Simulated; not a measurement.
# Amorphous (GeTe)₂₄(Sb₂Te₃)₅: density of states

Amorphous (GeTe)₂₄(Sb₂Te₃)₅. The cell has 73 atoms. It was melted and quenched with a machine-learned potential, then relaxed with the functional used here. Calculated with the PBE functional (a plane-wave cutoff of 420 eV and the Γ point alone). The curves show what each element contributes.

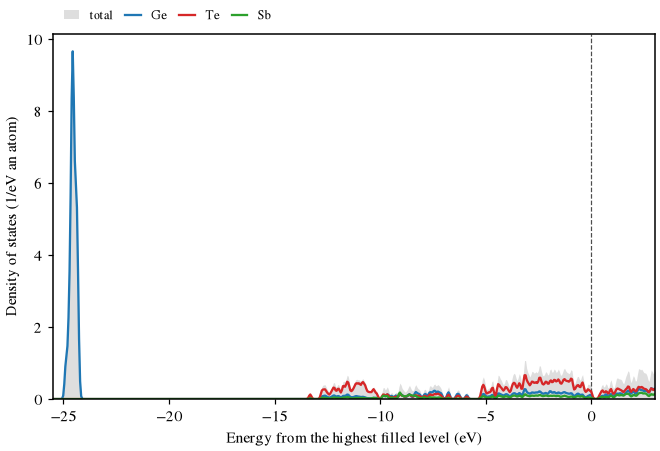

Filled and empty levels are 0.4 eV apart. Only the Γ point was run; other k-points may narrow this a little. The uppermost 1.5 eV of filled states are mostly Te p (about 65 %), then Ge p (20 %). In the first eV above the gap, Te p has the largest share (about 50 %). From −25.0 to −24.2 eV lie the Ge d states, 10 electrons an atom. Gaps from PBE are as a rule too small. Spin–orbit coupling is left out. Another cell of the same composition would give somewhat different levels, above all at the edges of the gap, where single levels can stand apart from the rest.

Cost of the run (SCF and DOS, PBE+D3(BJ), Ge24Sb10Te39, 73 atoms, k-mesh 1×1×1, cutoff 420 eV): 39 s of wall time on 4 threads of Arm Neoverse V2, shared host.
